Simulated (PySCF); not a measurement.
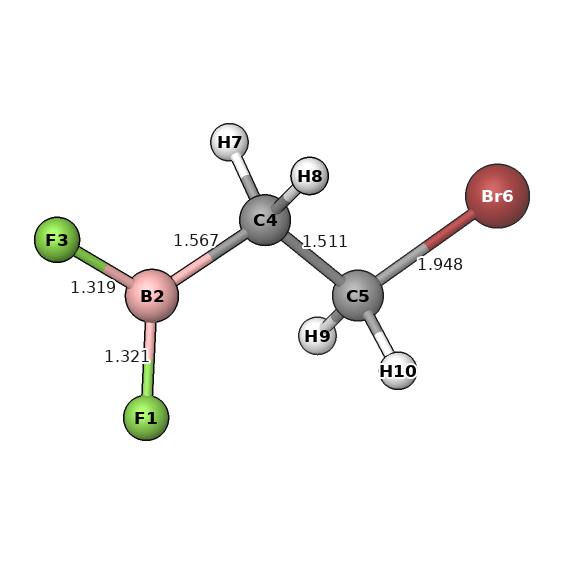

Bond lengths are marked in Å; every bond is drawn as one stick. The computed structure is the end point of a PBE0-D3(BJ)/def2-SVP optimisation. No frequency run is at hand to confirm it as a minimum.

**Which of the marked bonds are single, double, triple or aromatic?**

F1–B2 single; B2–F3 single; B2–C4 single; C4–C5 single; C5–Br6 single.

**Write the SMILES.**

FB(F)CCBr

Run time: a run of the PBE0-D3(BJ)/def2-SVP geometry optimisation behind this (10 atoms in its input) needed 41 s (wall time) on one thread of Arm Neoverse V1, with a peak memory of 0.51 GiB. The host was shared, so the time is rough.
